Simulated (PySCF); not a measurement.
**Run report: H$_{2}$, geometry relaxation**

System: H$_{2}$.
Method: wB97X/def2-TZVP, RKS (PySCF 2.14.0).

The geometry comes from this level: PBE0-D4/def2-TZVP symmetrised.

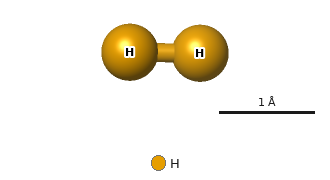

*The starting structure (ball-and-stick view, seen on its broad side).*

Bond lengths as drawn: H–H 0.75 Å.

**Input (job.py)**
```python
import numpy
from pyscf import gto, dft, symm
from pyscf.hessian import thermo
from pyscf.geomopt.geometric_solver import kernel as optimise

mol = gto.Mole()
mol.atom = '''
H      0.000000     0.000000    -0.705006
H      0.000000     0.000000     0.705006
'''
mol.unit = 'bohr'
mol.verbose = 3
mol.charge = 0
mol.max_memory = 1860
mol.basis = 'def2-tzvp'
mol.spin = 0
mol.build()

calc0 = dft.RKS(mol, xc='wb97x')
calc0.conv_tol = 1e-10
calc0.grids.level = 4
converged, mol_eq = optimise(calc0, maxsteps=80)
print('converged:', converged)
print(mol_eq.tostring())

calc0.reset(mol_eq)
mol = mol_eq
calc0.kernel()
e_tot = calc0.e_tot
print(f'total energy: {e_tot:.8f} hartree')
hess = calc0.Hessian().kernel()
modes = thermo.harmonic_analysis(mol, hess)
print('frequencies (1/cm)', numpy.round(modes['freq_wavenumber'], 1))
symm.geom.TOLERANCE = 1e-3  # for the symmetry number
th = thermo.thermo(calc0, modes['freq_au'], 298.15, 101325)
thermo.dump_thermo(mol, th)
```

Command:
```bash
OMP_NUM_THREADS=1 python job.py
```

**What the program printed**
```
#|     Arguments passed to driver run_optimizer():      |#
customengine              <pyscf.geomopt.geometric_solver.PySCFEngine object>
maxiter                   80
----------------------------------------------------------
Custom engine selected.
Bonds will be generated from interatomic distances less than 1.20 times sum of covalent radii
6 internal coordinates being used (instead of 6 Cartesians)
Internal coordinate system (atoms numbered from 1):
Distance 1-2
Translation-X 1-2
Translation-Y 1-2
Translation-Z 1-2
Rotation-A 1-2
Rotation-B 1-2
Rotation-C 1-2
<class 'geometric.internal.Distance'> : 1
<class 'geometric.internal.TranslationX'> : 1
<class 'geometric.internal.TranslationY'> : 1
<class 'geometric.internal.TranslationZ'> : 1
<class 'geometric.internal.RotationA'> : 1
<class 'geometric.internal.RotationB'> : 1
<class 'geometric.internal.RotationC'> : 1
> ===== Optimization Info: ====
> Job type: Energy minimization
> Maximum number of optimization cycles: 80
> Initial / maximum trust radius (Angstrom): 0.100 / 0.300
> Convergence Criteria:
> Will converge when all 5 criteria are reached:
>  |Delta-E| < 1.00e-06
>  RMS-Grad  < 3.00e-04
>  Max-Grad  < 4.50e-04
>  RMS-Disp  < 1.20e-03
>  Max-Disp  < 1.80e-03
> === End Optimization Info ===

Geometry optimization cycle 1
Cartesian coordinates (Angstrom)
 Atom        New coordinates             dX        dY        dZ
   H   0.000000   0.000000  -0.373073    0.000000  0.000000  0.000000
   H   0.000000   0.000000   0.373073    0.000000  0.000000  0.000000
converged SCF energy = -1.17188927910338
--------------- RKS_Scanner gradients ---------------
         x                y                z
0 H    -0.0000000000     0.0000000000    -0.0010559351
1 H     0.0000000000    -0.0000000000     0.0010559351
----------------------------------------------
cycle 1: E = -1.1718892791  dE = -1.17189  norm(grad) = 0.00149332
Step    0 : Gradient = 1.056e-03/1.056e-03 (rms/max) Energy = -1.1718892791
Hessian Eigenvalues: 5.00000e-02 5.00000e-02 5.00000e-02 ... 5.00000e-02 5.00000e-02 1.00000e-01

Geometry optimization cycle 2
Cartesian coordinates (Angstrom)
 Atom        New coordinates             dX        dY        dZ
   H   0.000000  -0.000000  -0.370279    0.000000 -0.000000  0.002794
   H  -0.000000   0.000000   0.370279   -0.000000  0.000000 -0.002794
converged SCF energy = -1.17187938853348
--------------- RKS_Scanner gradients ---------------
         x                y                z
0 H     0.0000000000    -0.0000000000     0.0029529075
1 H     0.0000000000     0.0000000000    -0.0029529075
----------------------------------------------
cycle 2: E = -1.17187938853  dE = 9.89057e-06  norm(grad) = 0.00417604
Step    1 : Displace = 2.794e-03/2.794e-03 (rms/max) Trust = 1.000e-01 (=) Grad = 2.953e-03/2.953e-03 (rms/max) E (change) = -1.1718793885 (+9.891e-06) Quality = -1.774
Rejecting step - quality is lower than -1.0
Hessian Eigenvalues: 5.00000e-02 5.00000e-02 5.00000e-02 ... 5.00000e-02 5.00000e-02 1.00000e-01

Geometry optimization cycle 3
Cartesian coordinates (Angstrom)
 Atom        New coordinates             dX        dY        dZ
   H   0.000000  -0.000000  -0.371676   -0.000000  0.000000 -0.001397
   H  -0.000000   0.000000   0.371676    0.000000 -0.000000  0.001397
converged SCF energy = -1.17188962503119
--------------- RKS_Scanner gradients ---------------
         x                y                z
0 H     0.0000000000     0.0000000000     0.0009308758
1 H    -0.0000000000     0.0000000000    -0.0009308758
----------------------------------------------
cycle 3: E = -1.17188962503  dE = -1.02365e-05  norm(grad) = 0.00131646
Step    2 : Displace = 1.397e-03/1.397e-03 (rms/max) Trust = 1.397e-03 (x) Grad = 9.309e-04/9.309e-04 (rms/max) E (change) = -1.1718896250 (-3.459e-07) Quality = 0.083
Hessian Eigenvalues: 5.00000e-02 5.00000e-02 5.00000e-02 ... 5.00000e-02 5.00000e-02 3.76313e-01

Geometry optimization cycle 4
Cartesian coordinates (Angstrom)
 Atom        New coordinates             dX        dY        dZ
   H   0.000000  -0.000000  -0.372331    0.000000 -0.000000 -0.000655
   H  -0.000000   0.000000   0.372331   -0.000000  0.000000  0.000655
converged SCF energy = -1.17189076920698
--------------- RKS_Scanner gradients ---------------
         x                y                z
0 H    -0.0000000000     0.0000000000    -0.0000043509
1 H     0.0000000000     0.0000000000     0.0000043509
----------------------------------------------
cycle 4: E = -1.17189076921  dE = -1.14418e-06  norm(grad) = 6.15311e-06
Step    3 : Displace = 6.545e-04/6.545e-04 (rms/max) Trust = 6.985e-04 (-) Grad = 4.351e-06/4.351e-06 (rms/max) E (change) = -1.1718907692 (-1.144e-06) Quality = 0.994
Hessian Eigenvalues: 5.00000e-02 5.00000e-02 5.00000e-02 ... 5.00000e-02 5.00000e-02 3.78072e-01

Geometry optimization cycle 5
Cartesian coordinates (Angstrom)
 Atom        New coordinates             dX        dY        dZ
   H   0.000000  -0.000000  -0.372328    0.000000 -0.000000  0.000003
   H  -0.000000  -0.000000   0.372328   -0.000000 -0.000000 -0.000003
converged SCF energy = -1.17189076923301
--------------- RKS_Scanner gradients ---------------
         x                y                z
0 H     0.0000000000     0.0000000000    -0.0000000006
1 H    -0.0000000000    -0.0000000000     0.0000000006
----------------------------------------------
cycle 5: E = -1.17189076923  dE = -2.60347e-11  norm(grad) = 8.79347e-10
```

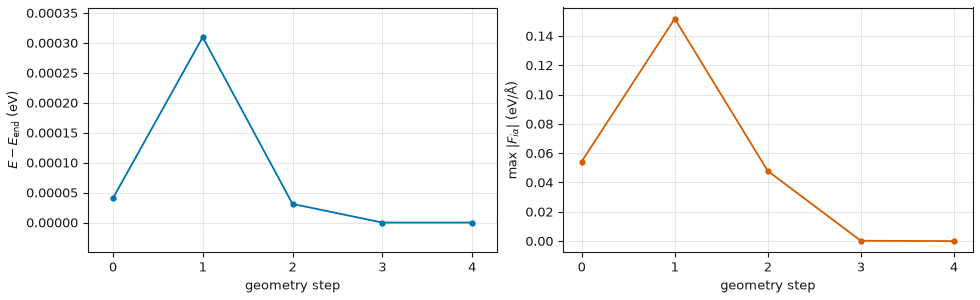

*Progress of the relaxation, step by step (steps are counted from 0).*

The energy falls by next to nothing (0.0 eV) in 4 geometry steps. Largest force component: 0.054 eV/Å at the start, under 0.0001 eV/Å at the end. The atoms keep their places after the best rigid fit (all moves are under 0.005 Å).

```
Step    4 : Displace = 3.045e-06/3.045e-06 (rms/max) Trust = 9.878e-04 (+) Grad = 6.218e-10/6.218e-10 (rms/max) E (change) = -1.1718907692 (-2.603e-11) Quality = 1.040
Hessian Eigenvalues: 5.00000e-02 5.00000e-02 5.00000e-02 ... 5.00000e-02 5.00000e-02 3.78072e-01
Converged! =D

converged: True
H           0.00000000       -0.00000000       -0.37232763
H          -0.00000000       -0.00000000        0.37232763
converged SCF energy = -1.17189076923302
total energy: -1.17189077 hartree
frequencies (1/cm) [4443.1]
temperature 298.1500 [K]
pressure 101325.00 [Pa]
Rotational constants [GHz] inf 1808.32358 1808.32358
Symmetry number 2
Zero-point energy (ZPE) 0.01012 [Eh]   26575.901 [J/mol]
                           tot       elec      trans        rot        vib
Entropy [J/mol/K]       130.303      0.000    117.490     12.813      0.000
Cv [J/mol/K]             20.786      0.000     12.472      8.314      0.000
Cp [J/mol/K]             29.101      0.000     20.786      8.314      0.000
Internal energy [J/mol]                      3718.434   2478.956  26575.901
Internal energy [Eh]   -1.15941  -1.17189
Enthalpy [J/mol]                             6197.391   2478.956  26575.901
Enthalpy [Eh]          -1.15846
Gibbs free energy [J/mol]                  -28832.228  -1341.129  26575.901
Gibbs free energy [Eh] -1.17326
```

**Trajectory as extended XYZ (Å, eV, eV/Å), 5 frames, from step=0 to step=4**
```
2
Properties=species:S:1:pos:R:3:forces:R:3 step=0 energy=-31.88873
H     0.0000    0.0000   -0.3731    0.0000   0.0000   0.0543
H     0.0000    0.0000    0.3731    0.0000   0.0000  -0.0543
2
Properties=species:S:1:pos:R:3:forces:R:3 step=1 energy=-31.88846
H     0.0000    0.0000   -0.3703    0.0000   0.0000  -0.1518
H     0.0000    0.0000    0.3703    0.0000   0.0000   0.1518
2
Properties=species:S:1:pos:R:3:forces:R:3 step=2 energy=-31.88874
H     0.0000    0.0000   -0.3717    0.0000   0.0000  -0.0479
H     0.0000    0.0000    0.3717    0.0000   0.0000   0.0479
2
Properties=species:S:1:pos:R:3:forces:R:3 step=3 energy=-31.88877
H     0.0000    0.0000   -0.3723    0.0000   0.0000   0.0002
H     0.0000    0.0000    0.3723    0.0000   0.0000  -0.0002
2
Properties=species:S:1:pos:R:3:forces:R:3 step=4 energy=-31.88877
H     0.0000    0.0000   -0.3723    0.0000   0.0000   0.0000
H     0.0000    0.0000    0.3723    0.0000   0.0000   0.0000
```

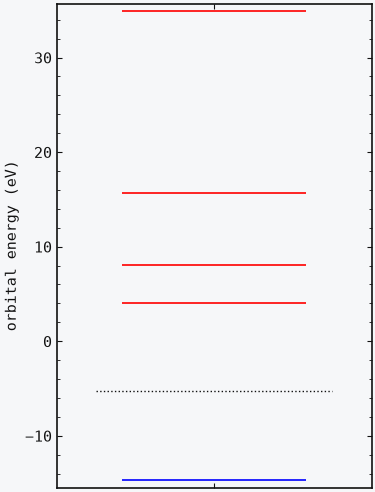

*Orbital energies near the frontier; the dotted line parts filled from empty levels, and levels within 0.02 eV of each other stand side by side.*

Highest filled −14.70 eV, lowest empty 4.08 eV, 18.78 eV apart.

**Summary**

```json
{"quantity": "outcome", "value": "converged"}
{"quantity": "total energy", "value": "−1.171891 hartree"}
{"quantity": "basis functions", "value": "12"}
{"quantity": "HOMO", "value": "−14.70 eV"}
{"quantity": "LUMO", "value": "4.08 eV"}
{"quantity": "zero-point energy", "value": "0.010122 hartree"}
{"quantity": "dipole moment", "value": "0.00 D"}
{"quantity": "wavenumbers, lowest and highest", "value": "4443 cm⁻¹"}
{"quantity": "hardware", "value": "1 thread of Arm Neoverse V2, 24 GiB of memory available, shared host"}
{"quantity": "wall time", "value": "2.2 s"}
{"quantity": "peak memory", "value": "0.24 GiB"}
```
